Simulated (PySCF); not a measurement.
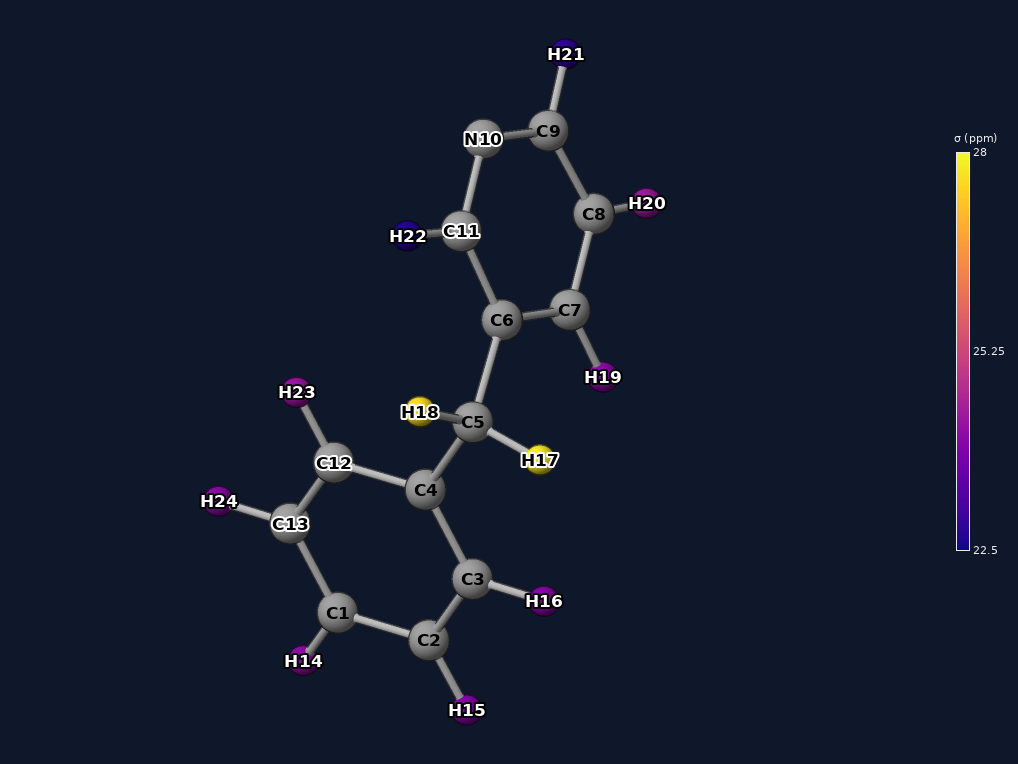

Atoms are coloured by their isotropic NMR shieldings (H only, the others grey). The computed structure is the end point of a PBE0-D3(BJ)/def2-SVP optimisation. No frequency run is at hand to confirm it as a minimum. Properties computed with GIAO B97-2/pcSseg-1 NMR shielding, non-relativistic, gas phase (PySCF 2.14.0).

Give the isotropic NMR shieldings of the H atoms atom by atom.

```
atom  σ (ppm)
 H14    24.12
 H15    24.00
 H16    24.01
 H17    27.75
 H18    27.59
 H19    24.08
 H20    24.37
 H21    22.83
 H22    22.71
 H23    24.30
 H24    24.08
```

Run time: the B97-2/pcSseg-1 NMR shielding run behind this (24 atoms in its input) took 61 s (wall time) on 2 threads of Intel Xeon Platinum 8259CL, with a peak memory of 2.4 GiB. The host was shared, so the time is rough.
